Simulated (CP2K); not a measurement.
# SiAsNH4Se (SMILES [SeH][As]1N[SiH2]1) at PM6

Aim: the energy change on altering one bond length of SiAsNH4Se at PM6, from 2 runs. 

The results are computed with CP2K 2026.2.

4 further runs of the same task are left out: 4 set aside as unsound or not needed.

## (1) The structure to begin with

SiAsNH4Se: 8 atoms, total charge 0, spin state singlet. As SMILES, `[SeH][As]1N[SiH2]1`. The shape comes from a force field and isn't a relaxed structure. This is one conformer, not always the lowest.

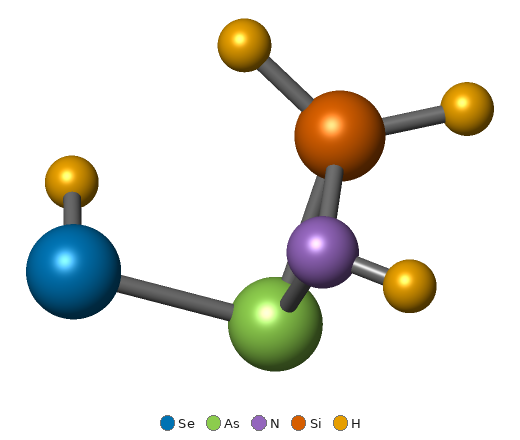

Viewed from a chosen angle; selenium blue, arsenic green, nitrogen purple, silicon orange, hydrogen amber.

## (2) Energy and forces at PM6

File mol.inp:

```
&GLOBAL
   PROJECT_NAME mol
   RUN_TYPE ENERGY_FORCE
   PRINT_LEVEL MEDIUM
&END GLOBAL
&FORCE_EVAL
   METHOD QUICKSTEP
   &DFT
      &QS
         METHOD PM6
         EPS_DEFAULT 1.0E-10
         &SE
            &COULOMB
               CUTOFF [angstrom] 50
               RC_RANGE [angstrom] 0
            &END COULOMB
            &EXCHANGE
               CUTOFF [angstrom] 50
               RC_RANGE [angstrom] 0
            &END EXCHANGE
         &END SE
      &END QS
      ! no periodic images
      &POISSON
         PERIODIC NONE
         POISSON_SOLVER ANALYTIC
      &END POISSON
      &SCF
         SCF_GUESS ATOMIC
         EPS_SCF 1.0E-07
         MAX_SCF 150
         ADDED_MOS 2
         &DIAGONALIZATION
            ALGORITHM STANDARD
         &END DIAGONALIZATION
         &MIXING
            METHOD DIRECT_P_MIXING
            ALPHA 0.4
         &END MIXING
      &END SCF
      ! extra output
      &PRINT
         &MOMENTS
            PERIODIC F
            REFERENCE COM
            MAX_MOMENT 1
         &END MOMENTS
         &MO ON
            ENERGIES T
            OCCUPATION_NUMBERS T
            NDIGITS 6
            &EACH
               QS_SCF 0
            &END EACH
            ADD_LAST NUMERIC
         &END MO
         &HIRSHFELD OFF
         &END HIRSHFELD
      &END PRINT
   &END DFT
   ! structure
   &SUBSYS
      ! vacuum box
      &CELL
         ABC 13.3 13.6 13.2
         PERIODIC NONE
      &END CELL
      &COORD
         Se     6.447200     8.619600     5.130800
         As     6.509200     8.111900     7.446300
         N      7.856100     6.819700     7.127700
         Si     6.472700     5.858600     7.015100
         H      4.993200     8.049100     5.003000
         H      8.306800     6.619500     8.072900
         H      6.259800     4.980400     8.197000
         H      6.155300     5.488800     5.618600
      &END COORD
   &END SUBSYS
   &PRINT
      &FORCES ON
      &END FORCES
   &END PRINT
&END FORCE_EVAL
```

Launch:

```sh
$ OMP_NUM_THREADS=1 cp2k.psmp mol.inp > mol.out
```

What it wrote (excerpt; [...] marks lines left out):

```text
CP2K| version string:                                       CP2K version 2026.2
[...]
 GLOBAL| Method name                                                        CP2K
[...]
 GLOBAL| Run type                                                   ENERGY_FORCE
[...]
                             - Atoms:                                          8
[...]
                             - Spherical basis functions:                     30
[...]
 Number of electrons:                                                         24
[...]
     1 P_Mix/Diag. 0.40E+00    0.0     0.88360530       -16.3942689453 -1.64E+01
[...]
    27 DIIS/Diag.  0.39E-07    0.0     0.00000009       -21.0192020728 -2.84E-14
  *** SCF run converged in    27 steps ***
  Core-core repulsion energy [eV]:                           1109.44963307799981
  Core Hamiltonian energy [eV]:                              -885.38537625785420
  Two-electron integral energy [eV]:                        -1592.05166556448330
  Electronic energy [eV]:                                   -1681.41120904009586
  Total energy [eV]:                                         -571.96157596209605
  Atomic reference energy [eV]:                               574.69821145895719
  Heat of formation [kcal/mol]:                                63.10831877389935
[...]
 SE_DIPOLE| Moment [Debye]          2.96592425       2.22221503      -2.17845630
 SE_DIPOLE| Derivative [a.u.]       0.00000000       0.00000000       0.00000000
 ENERGY| Total FORCE_EVAL ( QS ) energy [hartree]            -21.019202072822498
 FORCES| Atomic forces [hartree/bohr]
 FORCES|   Atom     x               y               z               |f|
 FORCES|      1 -4.33374048E-02  7.09483304E-03 -2.77249782E-02   5.19340132E-02
 FORCES|      2 -1.72049988E-02  2.28377680E-02  8.23647746E-03   2.97559270E-02
 FORCES|      3  4.15799612E-02 -1.09755334E-02  5.27688956E-02   6.80728422E-02
 FORCES|      4 -3.50822523E-02 -2.15870431E-02 -1.21746130E-02   4.29533009E-02
 FORCES|      5  3.31728720E-02  1.39416645E-02 -1.11814256E-03   3.60008290E-02
 FORCES|      6  2.58812593E-02  3.74418672E-03 -1.69164584E-02   3.11452257E-02
 FORCES|      7 -7.97678408E-04 -3.17906559E-03 -1.06977877E-02   1.11886286E-02
 FORCES|      8 -4.21175830E-03 -1.18768102E-02  7.62660671E-03   1.47296523E-02
 FORCES| Sum     4.44089210E-16  4.99600361E-16  1.38777878E-17
 FORCES| Total atomic force                                       6.68586823E-16
[...]
```

Run time: 1.1 s. Hardware: 1 thread of Intel Xeon 6975P-C (Granite Rapids), shared host; peak memory 0.19 GiB.

## (3) The distorted shape

File calc.inp:

```
&GLOBAL
 PROJECT_NAME calc
 RUN_TYPE ENERGY_FORCE
 PRINT_LEVEL MEDIUM
&END GLOBAL

&FORCE_EVAL
 METHOD QUICKSTEP
 &DFT
  ! Quickstep
  &QS
   METHOD PM6
   EPS_DEFAULT 1.0E-10
   &SE
    &COULOMB
     CUTOFF [angstrom] 50
     RC_RANGE [angstrom] 0
    &END COULOMB
    &EXCHANGE
     CUTOFF [angstrom] 50
     RC_RANGE [angstrom] 0
    &END EXCHANGE
   &END SE
  &END QS
  &POISSON
   PERIODIC NONE
   POISSON_SOLVER ANALYTIC
  &END POISSON
  ! SCF settings
  &SCF
   SCF_GUESS ATOMIC
   EPS_SCF 1.0E-07
   MAX_SCF 150
   ADDED_MOS 2
   &DIAGONALIZATION
    ALGORITHM STANDARD
   &END DIAGONALIZATION
   &MIXING
    METHOD DIRECT_P_MIXING
    ALPHA 0.4
   &END MIXING
  &END SCF
  ! extra output
  &PRINT
   &MOMENTS
    PERIODIC F
    REFERENCE COM
    MAX_MOMENT 1
   &END MOMENTS
   &MO ON
    ENERGIES T
    OCCUPATION_NUMBERS T
    NDIGITS 6
    &EACH
     QS_SCF 0
    &END EACH
    ADD_LAST NUMERIC
   &END MO
   &HIRSHFELD OFF
   &END HIRSHFELD
  &END PRINT
 &END DFT
 &SUBSYS
  &CELL
   ABC 13.4 13.6 13.2
   PERIODIC NONE
  &END CELL
  &COORD
   Se     6.474672     8.619600     5.130800
   As     6.536672     8.111900     7.446300
   N      7.883572     6.819700     7.127700
   Si     6.500172     5.858600     7.015100
   H      5.020672     8.049100     5.003000
   H      8.379328     6.599486     8.167391
   H      6.287272     4.980400     8.197000
   H      6.182772     5.488800     5.618600
  &END COORD
 &END SUBSYS
 ! extra output
 &PRINT
  &FORCES ON
  &END FORCES
 &END PRINT
&END FORCE_EVAL
```

Launch:

```sh
$ OMP_NUM_THREADS=1 cp2k.psmp -i calc.inp > calc.out 2>&1
```

What it wrote (excerpt; [...] marks lines left out):

```text
CP2K| version string:                                       CP2K version 2026.2
[...]
 GLOBAL| Method name                                                        CP2K
[...]
 GLOBAL| Run type                                                   ENERGY_FORCE
[...]
                             - Atoms:                                          8
[...]
                             - Spherical basis functions:                     30
[...]
 Number of electrons:                                                         24
[...]
     1 P_Mix/Diag. 0.40E+00    0.0     0.88315406       -16.4493328874 -1.64E+01
[...]
    27 DIIS/Diag.  0.39E-07    0.0     0.00000010       -21.0136591504 -3.55E-15
  *** SCF run converged in    27 steps ***
  Core-core repulsion energy [eV]:                           1104.19374463640861
  Core Hamiltonian energy [eV]:                              -884.47773238280126
  Two-electron integral energy [eV]:                        -1583.05351525048172
  Electronic energy [eV]:                                   -1676.00449000804201
  Total energy [eV]:                                         -571.81074537163363
  Atomic reference energy [eV]:                               574.69821145895719
  Heat of formation [kcal/mol]:                                66.58655509535340
[...]
 ENERGY| Total FORCE_EVAL ( QS ) energy [hartree]            -21.013659150372920
 FORCES| Atomic forces [hartree/bohr]
 FORCES|   Atom     x               y               z               |f|
 FORCES|      1 -4.31069754E-02  6.91064368E-03 -2.76508364E-02   5.16772394E-02
 FORCES|      2 -1.42884274E-02  2.02518514E-02  9.24421606E-03   2.64528292E-02
 FORCES|      3  5.90525448E-02 -1.67596218E-02  8.40681562E-02   1.04093914E-01
 FORCES|      4 -3.04673012E-02 -1.98476886E-02 -9.14977427E-03   3.74954071E-02
 FORCES|      5  3.31804910E-02  1.39035484E-02 -1.08924071E-03   3.59922226E-02
 FORCES|      6  8.08670419E-04  1.06332595E-02 -5.22866963E-02   5.33630843E-02
 FORCES|      7 -9.89866512E-04 -3.24210137E-03 -1.08152358E-02   1.13340365E-02
 FORCES|      8 -4.18913576E-03 -1.18498912E-02  7.67941129E-03   1.47289558E-02
 FORCES| Sum    -1.38777878E-16 -4.09394740E-16  1.38777878E-17
 FORCES| Total atomic force                                       4.32499648E-16
[...]
```

Wall time 0.97 s (1 thread of Intel Xeon 6975P-C (Granite Rapids), shared host); peak memory 0.18 GiB.

## (4) Outcome

At PM6:

| quantity | value |
| --- | --- |
| first shape: total energy | -21.01920 Eh |
| first shape: dipole moment | 4.30 D |
| first shape: HOMO energy | -7.95 eV |
| first shape: LUMO energy | -0.63 eV |
| first shape: HOMO–LUMO gap | 7.32 eV |
| first shape: heat of formation at this unrelaxed shape | 63.1 kcal/mol |
| first shape: largest force on an atom | 3.500 eV/Å |
| distorted shape: total energy | -21.01366 Eh |
| distorted shape: dipole moment | 4.32 D |
| distorted shape: HOMO energy | -7.93 eV |
| distorted shape: LUMO energy | -0.60 eV |
| distorted shape: HOMO–LUMO gap | 7.32 eV |
| distorted shape: heat of formation at this unrelaxed shape | 66.6 kcal/mol |
| distorted shape: largest force on an atom | 5.353 eV/Å |
| energy change with the N3–H6 bond stretched from 1.066 to 1.173 Å | 0.151 eV |

What this shows: With the N3–H6 bond stretched from 1.066 to 1.173 Å the energy rises by 0.15 eV (14.6 kJ/mol). The first shape isn't relaxed at this level, so the change isn't measured from a minimum. The largest force (first shape) is 3.50 eV/Å: the shape isn't a stationary point for this species at this level.
